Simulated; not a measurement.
**GaH$_{5}$S: molecular dynamics (part 1 of 3)**

The run: molecular dynamics of GaH$_{5}$S. Method and program: RKS PBE-D4/def2-SVP.

It belongs to a series of runs on one base structure; here: dynamics from the highest image of the converged band. Figures and captions count atoms from 1; the log counts them from 0 in places.

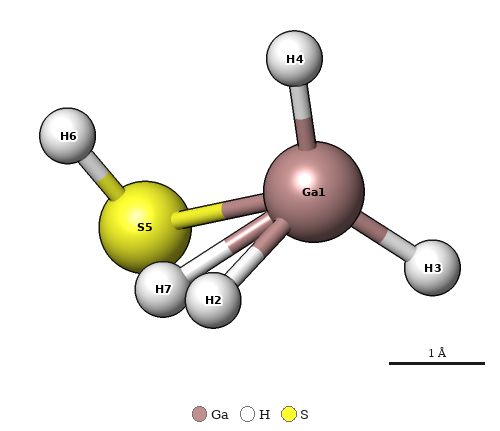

**Figure 1.** The input geometry (ball-and-stick view, seen at a tilt; atoms are numbered from 1 in the order of the input). Sticks mark near contacts. Bond lengths as drawn: Ga–H 1.56 to 1.90 Å, Ga–S 2.50 Å and H–S 1.36 Å.

**Input**
```yaml
crystal:
  periodic: [false, false, false]
  atoms:
    - { symbol: Ga, position_ang: [0.099165, -0.22054, -0.104241] }
    - { symbol: H, position_ang: [-0.100225, -0.092205, 1.624051] }
    - { symbol: H, position_ang: [1.559988, 0.227439, -0.435442] }
    - { symbol: H, position_ang: [-1.292305, 0.007282, -0.781755] }
    - { symbol: S, position_ang: [0.272371, -2.59411, 0.649541] }
    - { symbol: H, position_ang: [-1.074793, -2.797127, 0.606075] }
    - { symbol: H, position_ang: [0.036398, -1.195639, 1.525573] }
basis:
  gaussian: { orbitals: def2-SVP }
hamiltonian:
  xc: pbe
  dispersion: d4
md:
  timestep: 0.5
  n_steps: 200
  ensemble: nve
  temperature: 300.0
  initial_velocities: maxwell_boltzmann
  seed: 11864
```

Run as:
```bash
dft run input.yaml --threads 1 --pin off --max-ram 2048MiB --backend cpu --events-out ev --progress --plain --runs-dir out
```

**Log**
```
Engine: dft, aarch64-unknown-linux-gnu
Functional definition: PBE
  parameter kappa = 0.804
  parameter beta = 0.06672455060314922
  exchange = pbe_x(kappa = kappa, mu = beta*pi^2/3)
  correlation = pbe_c(beta = beta)
850 factors; their error is unknown
mean field evaluation 1: about -63269.1277 eV, gradient 3.2e1 eV
mean field evaluation 2: about -63268.5629 eV, gradient 4.3e1 eV
mean field evaluation 4: about -63270.6404 eV, gradient 1.9e0 eV
mean field evaluation 8: about -63270.6127 eV, gradient 1.6e-2 eV
mean field -63270.61272081 eV, -2325.1521311281 hartree, gradient 4.6e-5 eV, S^2 0.000000; 0 other end points of the search recorded, 0 dependent functions left out
the calculation of the forces begins
reference -63270.61275689 eV, -2325.1521324542 hartree; 26, 26 occupied and 49, 49 virtual orbitals, 850 factors
md step     0: t =     0.00 fs  T =   300.0 K  F+E_penalty+E_count = -63270.73818764 eV  E_kin = 0.193890 eV  conserved = -63270.54429765 eV  (23 SCF iters)
these checks for a lower state are left out or cut short: starts, cluster_reference, orbital_swaps, neighbouring_geometries, increment
850 factors; their error is unknown
mean field evaluation 16: about -63270.6544 eV, gradient 1.5e-3 eV
mean field -63270.61113427 eV, -2325.1520728238 hartree, gradient 7.7e-6 eV, S^2 0.000000; 0 other end points of the search recorded, 0 dependent functions left out
the calculation of the forces begins
reference -63270.61117037 eV, -2325.1520741504 hartree; 26, 26 occupied and 49, 49 virtual orbitals, 850 factors
md step     1: t =     0.50 fs  T =   297.5 K  F+E_penalty+E_count = -63270.73657040 eV  E_kin = 0.192295 eV  conserved = -63270.54427539 eV  (28 SCF iters)
[... from here on the SCF iterations and repeated set-up lines of each step are left out, up to the last step ...]
md step     2: t =     1.00 fs  T =   290.9 K  F+E_penalty+E_count = -63270.73226532 eV  E_kin = 0.188025 eV  conserved = -63270.54424054 eV  (28 SCF iters)
md step     3: t =     1.50 fs  T =   281.0 K  F+E_penalty+E_count = -63270.72578183 eV  E_kin = 0.181586 eV  conserved = -63270.54419627 eV  (28 SCF iters)
md step     4: t =     2.00 fs  T =   268.7 K  F+E_penalty+E_count = -63270.71778421 eV  E_kin = 0.173637 eV  conserved = -63270.54414732 eV  (28 SCF iters)
md step     5: t =     2.50 fs  T =   255.2 K  F+E_penalty+E_count = -63270.70901829 eV  E_kin = 0.164920 eV  conserved = -63270.54409862 eV  (28 SCF iters)
md step     6: t =     3.00 fs  T =   241.7 K  F+E_penalty+E_count = -63270.70023348 eV  E_kin = 0.156179 eV  conserved = -63270.54405479 eV  (29 SCF iters)
md step     7: t =     3.50 fs  T =   229.1 K  F+E_penalty+E_count = -63270.69210939 eV  E_kin = 0.148090 eV  conserved = -63270.54401973 eV  (29 SCF iters)
md step     8: t =     4.00 fs  T =   218.5 K  F+E_penalty+E_count = -63270.68519600 eV  E_kin = 0.141200 eV  conserved = -63270.54399552 eV  (29 SCF iters)
md step     9: t =     4.50 fs  T =   210.3 K  F+E_penalty+E_count = -63270.67987703 eV  E_kin = 0.135894 eV  conserved = -63270.54398289 eV  (29 SCF iters)
md step    10: t =     5.00 fs  T =   204.8 K  F+E_penalty+E_count = -63270.67635780 eV  E_kin = 0.132377 eV  conserved = -63270.54398095 eV  (28 SCF iters)
md step    11: t =     5.50 fs  T =   202.2 K  F+E_penalty+E_count = -63270.67467802 eV  E_kin = 0.130690 eV  conserved = -63270.54398755 eV  (28 SCF iters)
md step    12: t =     6.00 fs  T =   202.3 K  F+E_penalty+E_count = -63270.67474407 eV  E_kin = 0.130744 eV  conserved = -63270.54399986 eV  (28 SCF iters)
md step    13: t =     6.50 fs  T =   204.8 K  F+E_penalty+E_count = -63270.67637279 eV  E_kin = 0.132358 eV  conserved = -63270.54401483 eV  (28 SCF iters)
md step    14: t =     7.00 fs  T =   209.4 K  F+E_penalty+E_count = -63270.67933851 eV  E_kin = 0.135309 eV  conserved = -63270.54402965 eV  (28 SCF iters)
md step    15: t =     7.50 fs  T =   215.6 K  F+E_penalty+E_count = -63270.68341628 eV  E_kin = 0.139374 eV  conserved = -63270.54404274 eV  (28 SCF iters)
md step    16: t =     8.00 fs  T =   223.4 K  F+E_penalty+E_count = -63270.68841387 eV  E_kin = 0.144361 eV  conserved = -63270.54405276 eV  (24 SCF iters)
md step    17: t =     8.50 fs  T =   232.3 K  F+E_penalty+E_count = -63270.69419232 eV  E_kin = 0.150133 eV  conserved = -63270.54405941 eV  (28 SCF iters)
md step    18: t =     9.00 fs  T =   242.3 K  F+E_penalty+E_count = -63270.70067168 eV  E_kin = 0.156608 eV  conserved = -63270.54406386 eV  (28 SCF iters)
md step    19: t =     9.50 fs  T =   253.4 K  F+E_penalty+E_count = -63270.70782005 eV  E_kin = 0.163752 eV  conserved = -63270.54406777 eV  (28 SCF iters)
md step    20: t =    10.00 fs  T =   265.4 K  F+E_penalty+E_count = -63270.71562877 eV  E_kin = 0.171555 eV  conserved = -63270.54407369 eV  (28 SCF iters)
md step    21: t =    10.50 fs  T =   278.5 K  F+E_penalty+E_count = -63270.72407311 eV  E_kin = 0.179988 eV  conserved = -63270.54408525 eV  (27 SCF iters)
md step    22: t =    11.00 fs  T =   292.4 K  F+E_penalty+E_count = -63270.73306145 eV  E_kin = 0.188955 eV  conserved = -63270.54410654 eV  (27 SCF iters)
md step    23: t =    11.50 fs  T =   306.7 K  F+E_penalty+E_count = -63270.74237944 eV  E_kin = 0.198239 eV  conserved = -63270.54414050 eV  (27 SCF iters)
md step    24: t =    12.00 fs  T =   321.0 K  F+E_penalty+E_count = -63270.75164558 eV  E_kin = 0.207457 eV  conserved = -63270.54418895 eV  (27 SCF iters)
md step    25: t =    12.50 fs  T =   334.3 K  F+E_penalty+E_count = -63270.76029427 eV  E_kin = 0.216045 eV  conserved = -63270.54424953 eV  (27 SCF iters)
md step    26: t =    13.00 fs  T =   345.5 K  F+E_penalty+E_count = -63270.76761823 eV  E_kin = 0.223304 eV  conserved = -63270.54431423 eV  (27 SCF iters, 3 dispersion substeps)
md step    27: t =    13.50 fs  T =   353.6 K  F+E_penalty+E_count = -63270.77289419 eV  E_kin = 0.228527 eV  conserved = -63270.54436675 eV  (27 SCF iters, 3 dispersion substeps)
md step    28: t =    14.00 fs  T =   357.8 K  F+E_penalty+E_count = -63270.77561393 eV  E_kin = 0.231226 eV  conserved = -63270.54438817 eV  (26 SCF iters, 3 dispersion substeps)
md step    29: t =    14.50 fs  T =   358.1 K  F+E_penalty+E_count = -63270.77577860 eV  E_kin = 0.231422 eV  conserved = -63270.54435652 eV  (26 SCF iters, 3 dispersion substeps)
md step    30: t =    15.00 fs  T =   355.8 K  F+E_penalty+E_count = -63270.77419135 eV  E_kin = 0.229931 eV  conserved = -63270.54426072 eV  (26 SCF iters, 3 dispersion substeps)
md step    31: t =    15.50 fs  T =   353.5 K  F+E_penalty+E_count = -63270.77258523 eV  E_kin = 0.228474 eV  conserved = -63270.54411136 eV  (24 SCF iters, 3 dispersion substeps)
md step    32: t =    16.00 fs  T =   355.1 K  F+E_penalty+E_count = -63270.77342561 eV  E_kin = 0.229478 eV  conserved = -63270.54394725 eV  (24 SCF iters, 3 dispersion substeps)
md step    33: t =    16.50 fs  T =   364.4 K  F+E_penalty+E_count = -63270.77930805 eV  E_kin = 0.235481 eV  conserved = -63270.54382679 eV  (23 SCF iters, 3 dispersion substeps)
md step    34: t =    17.00 fs  T =   384.2 K  F+E_penalty+E_count = -63270.79208181 eV  E_kin = 0.248277 eV  conserved = -63270.54380492 eV  (23 SCF iters, 3 dispersion substeps)
md step    35: t =    17.50 fs  T =   414.9 K  F+E_penalty+E_count = -63270.81204525 eV  E_kin = 0.268139 eV  conserved = -63270.54390583 eV  (24 SCF iters, 3 dispersion substeps)
md step    36: t =    18.00 fs  T =   454.1 K  F+E_penalty+E_count = -63270.83761562 eV  E_kin = 0.293509 eV  conserved = -63270.54410641 eV  (24 SCF iters, 3 dispersion substeps)
md step    37: t =    18.50 fs  T =   497.2 K  F+E_penalty+E_count = -63270.86568601 eV  E_kin = 0.321338 eV  conserved = -63270.54434773 eV  (24 SCF iters, 3 dispersion substeps)
md step    38: t =    19.00 fs  T =   538.4 K  F+E_penalty+E_count = -63270.89251934 eV  E_kin = 0.347958 eV  conserved = -63270.54456106 eV  (24 SCF iters, 3 dispersion substeps)
md step    39: t =    19.50 fs  T =   572.6 K  F+E_penalty+E_count = -63270.91478753 eV  E_kin = 0.370091 eV  conserved = -63270.54469652 eV  (24 SCF iters, 3 dispersion substeps)
md step    40: t =    20.00 fs  T =   596.7 K  F+E_penalty+E_count = -63270.93035022 eV  E_kin = 0.385616 eV  conserved = -63270.54473421 eV  (24 SCF iters, 3 dispersion substeps)
md step    41: t =    20.50 fs  T =   609.5 K  F+E_penalty+E_count = -63270.93857973 eV  E_kin = 0.393897 eV  conserved = -63270.54468227 eV  (24 SCF iters, 3 dispersion substeps)
md step    42: t =    21.00 fs  T =   612.2 K  F+E_penalty+E_count = -63270.94025811 eV  E_kin = 0.395691 eV  conserved = -63270.54456667 eV  (24 SCF iters, 3 dispersion substeps)
md step    43: t =    21.50 fs  T =   607.7 K  F+E_penalty+E_count = -63270.93720169 eV  E_kin = 0.392786 eV  conserved = -63270.54441540 eV  (24 SCF iters, 3 dispersion substeps)
md step    44: t =    22.00 fs  T =   599.6 K  F+E_penalty+E_count = -63270.93180443 eV  E_kin = 0.387547 eV  conserved = -63270.54425775 eV  (24 SCF iters, 3 dispersion substeps)
md step    45: t =    22.50 fs  T =   591.8 K  F+E_penalty+E_count = -63270.92659603 eV  E_kin = 0.382482 eV  conserved = -63270.54411366 eV  (24 SCF iters, 3 dispersion substeps)
md step    46: t =    23.00 fs  T =   587.8 K  F+E_penalty+E_count = -63270.92389599 eV  E_kin = 0.379896 eV  conserved = -63270.54399997 eV  (23 SCF iters, 3 dispersion substeps)
md step    47: t =    23.50 fs  T =   590.5 K  F+E_penalty+E_count = -63270.92554563 eV  E_kin = 0.381618 eV  conserved = -63270.54392764 eV  (23 SCF iters, 3 dispersion substeps)
md step    48: t =    24.00 fs  T =   601.6 K  F+E_penalty+E_count = -63270.93271798 eV  E_kin = 0.388814 eV  conserved = -63270.54390421 eV  (23 SCF iters, 3 dispersion substeps)
md step    49: t =    24.50 fs  T =   621.8 K  F+E_penalty+E_count = -63270.94578510 eV  E_kin = 0.401848 eV  conserved = -63270.54393697 eV  (23 SCF iters, 3 dispersion substeps)
md step    50: t =    25.00 fs  T =   650.2 K  F+E_penalty+E_count = -63270.96422919 eV  E_kin = 0.420203 eV  conserved = -63270.54402641 eV  (23 SCF iters, 3 dispersion substeps)
md step    51: t =    25.50 fs  T =   684.6 K  F+E_penalty+E_count = -63270.98663089 eV  E_kin = 0.442463 eV  conserved = -63270.54416766 eV  (24 SCF iters, 3 dispersion substeps)
md step    52: t =    26.00 fs  T =   721.7 K  F+E_penalty+E_count = -63271.01075792 eV  E_kin = 0.466412 eV  conserved = -63270.54434604 eV  (24 SCF iters, 3 dispersion substeps)
md step    53: t =    26.50 fs  T =   757.0 K  F+E_penalty+E_count = -63271.03381107 eV  E_kin = 0.489278 eV  conserved = -63270.54453334 eV  (24 SCF iters, 3 dispersion substeps)
md step    54: t =    27.00 fs  T =   786.3 K  F+E_penalty+E_count = -63271.05287534 eV  E_kin = 0.508187 eV  conserved = -63270.54468869 eV  (24 SCF iters, 3 dispersion substeps)
md step    55: t =    27.50 fs  T =   805.8 K  F+E_penalty+E_count = -63271.06556827 eV  E_kin = 0.520808 eV  conserved = -63270.54476005 eV  (23 SCF iters, 3 dispersion substeps)
md step    56: t =    28.00 fs  T =   814.0 K  F+E_penalty+E_count = -63271.07080089 eV  E_kin = 0.526094 eV  conserved = -63270.54470651 eV  (24 SCF iters, 3 dispersion substeps)
md step    57: t =    28.50 fs  T =   812.1 K  F+E_penalty+E_count = -63271.06938505 eV  E_kin = 0.524867 eV  conserved = -63270.54451826 eV  (23 SCF iters, 3 dispersion substeps)
md step    58: t =    29.00 fs  T =   804.4 K  F+E_penalty+E_count = -63271.06414634 eV  E_kin = 0.519907 eV  conserved = -63270.54423973 eV  (23 SCF iters, 3 dispersion substeps)
md step    59: t =    29.50 fs  T =   797.2 K  F+E_penalty+E_count = -63271.05922997 eV  E_kin = 0.515262 eV  conserved = -63270.54396790 eV  (23 SCF iters, 3 dispersion substeps)
md step    60: t =    30.00 fs  T =   796.6 K  F+E_penalty+E_count = -63271.05863934 eV  E_kin = 0.514819 eV  conserved = -63270.54382065 eV  (23 SCF iters, 3 dispersion substeps)
md step    61: t =    30.50 fs  T =   805.6 K  F+E_penalty+E_count = -63271.06453781 eV  E_kin = 0.520669 eV  conserved = -63270.54386899 eV  (23 SCF iters, 3 dispersion substeps)
md step    62: t =    31.00 fs  T =   823.3 K  F+E_penalty+E_count = -63271.07621167 eV  E_kin = 0.532114 eV  conserved = -63270.54409756 eV  (23 SCF iters, 3 dispersion substeps)
md step    63: t =    31.50 fs  T =   844.6 K  F+E_penalty+E_count = -63271.09030094 eV  E_kin = 0.545890 eV  conserved = -63270.54441104 eV  (23 SCF iters, 3 dispersion substeps)
md step    64: t =    32.00 fs  T =   862.6 K  F+E_penalty+E_count = -63271.10219124 eV  E_kin = 0.557502 eV  conserved = -63270.54468888 eV  (23 SCF iters, 3 dispersion substeps)
md step    65: t =    32.50 fs  T =   871.0 K  F+E_penalty+E_count = -63271.10779466 eV  E_kin = 0.562952 eV  conserved = -63270.54484298 eV  (24 SCF iters, 3 dispersion substeps)
md step    66: t =    33.00 fs  T =   866.5 K  F+E_penalty+E_count = -63271.10487366 eV  E_kin = 0.560028 eV  conserved = -63270.54484603 eV  (24 SCF iters, 3 dispersion substeps)
md step    67: t =    33.50 fs  T =   849.1 K  F+E_penalty+E_count = -63271.09348301 eV  E_kin = 0.548761 eV  conserved = -63270.54472178 eV  (24 SCF iters, 3 dispersion substeps)
md step    68: t =    34.00 fs  T =   821.8 K  F+E_penalty+E_count = -63271.07562881 eV  E_kin = 0.531105 eV  conserved = -63270.54452431 eV  (23 SCF iters, 3 dispersion substeps)
md step    69: t =    34.50 fs  T =   789.4 K  F+E_penalty+E_count = -63271.05448715 eV  E_kin = 0.510180 eV  conserved = -63270.54430692 eV  (23 SCF iters, 3 dispersion substeps)
md step    70: t =    35.00 fs  T =   757.3 K  F+E_penalty+E_count = -63271.03356805 eV  E_kin = 0.489455 eV  conserved = -63270.54411299 eV  (23 SCF iters, 3 dispersion substeps)
md step    71: t =    35.50 fs  T =   730.4 K  F+E_penalty+E_count = -63271.01603319 eV  E_kin = 0.472064 eV  conserved = -63270.54396900 eV  (23 SCF iters, 3 dispersion substeps)
md step    72: t =    36.00 fs  T =   712.3 K  F+E_penalty+E_count = -63271.00426082 eV  E_kin = 0.460374 eV  conserved = -63270.54388669 eV  (23 SCF iters, 3 dispersion substeps)
md step    73: t =    36.50 fs  T =   705.2 K  F+E_penalty+E_count = -63270.99963914 eV  E_kin = 0.455772 eV  conserved = -63270.54386695 eV  (23 SCF iters, 3 dispersion substeps)
md step    74: t =    37.00 fs  T =   709.6 K  F+E_penalty+E_count = -63271.00252973 eV  E_kin = 0.458623 eV  conserved = -63270.54390686 eV  (23 SCF iters, 3 dispersion substeps)
md step    75: t =    37.50 fs  T =   724.6 K  F+E_penalty+E_count = -63271.01231981 eV  E_kin = 0.468322 eV  conserved = -63270.54399771 eV  (23 SCF iters, 3 dispersion substeps)
md step    76: t =    38.00 fs  T =   747.9 K  F+E_penalty+E_count = -63271.02753021 eV  E_kin = 0.483397 eV  conserved = -63270.54413324 eV  (23 SCF iters, 3 dispersion substeps)
md step    77: t =    38.50 fs  T =   776.2 K  F+E_penalty+E_count = -63271.04593601 eV  E_kin = 0.501631 eV  conserved = -63270.54430455 eV  (24 SCF iters, 3 dispersion substeps)
md step    78: t =    39.00 fs  T =   804.9 K  F+E_penalty+E_count = -63271.06473348 eV  E_kin = 0.520237 eV  conserved = -63270.54449652 eV  (24 SCF iters, 3 dispersion substeps)
md step    79: t =    39.50 fs  T =   829.5 K  F+E_penalty+E_count = -63271.08080123 eV  E_kin = 0.536117 eV  conserved = -63270.54468429 eV  (22 SCF iters, 3 dispersion substeps)
md step    80: t =    40.00 fs  T =   845.2 K  F+E_penalty+E_count = -63271.09111496 eV  E_kin = 0.546284 eV  conserved = -63270.54483046 eV  (23 SCF iters, 3 dispersion substeps)
md step    81: t =    40.50 fs  T =   848.6 K  F+E_penalty+E_count = -63271.09334528 eV  E_kin = 0.548457 eV  conserved = -63270.54488826 eV  (23 SCF iters, 3 dispersion substeps)
md step    82: t =    41.00 fs  T =   838.2 K  F+E_penalty+E_count = -63271.08657498 eV  E_kin = 0.541758 eV  conserved = -63270.54481700 eV  (23 SCF iters, 3 dispersion substeps)
md step    83: t =    41.50 fs  T =   815.9 K  F+E_penalty+E_count = -63271.07191241 eV  E_kin = 0.527311 eV  conserved = -63270.54460094 eV  (23 SCF iters, 3 dispersion substeps)
md step    84: t =    42.00 fs  T =   786.6 K  F+E_penalty+E_count = -63271.05266510 eV  E_kin = 0.508386 eV  conserved = -63270.54427951 eV  (23 SCF iters, 3 dispersion substeps)
md step    85: t =    42.50 fs  T =   757.8 K  F+E_penalty+E_count = -63271.03371053 eV  E_kin = 0.489762 eV  conserved = -63270.54394878 eV  (22 SCF iters, 3 dispersion substeps)
md step    86: t =    43.00 fs  T =   737.0 K  F+E_penalty+E_count = -63271.02002908 eV  E_kin = 0.476299 eV  conserved = -63270.54373041 eV  (22 SCF iters, 3 dispersion substeps)
md step    87: t =    43.50 fs  T =   729.0 K  F+E_penalty+E_count = -63271.01488005 eV  E_kin = 0.471166 eV  conserved = -63270.54371449 eV  (22 SCF iters, 3 dispersion substeps)
md step    88: t =    44.00 fs  T =   734.3 K  F+E_penalty+E_count = -63271.01849371 eV  E_kin = 0.474591 eV  conserved = -63270.54390254 eV  (23 SCF iters, 3 dispersion substeps)
md step    89: t =    44.50 fs  T =   748.6 K  F+E_penalty+E_count = -63271.02802812 eV  E_kin = 0.483817 eV  conserved = -63270.54421063 eV  (23 SCF iters, 3 dispersion substeps)
```

The PBE-D4/def2-SVP dynamics run behind this (7 atoms in its input) needed 5.2 min on one thread of Arm Neoverse V2, with a peak memory of 0.15 GiB. The host was shared with other jobs. The program was a development build.
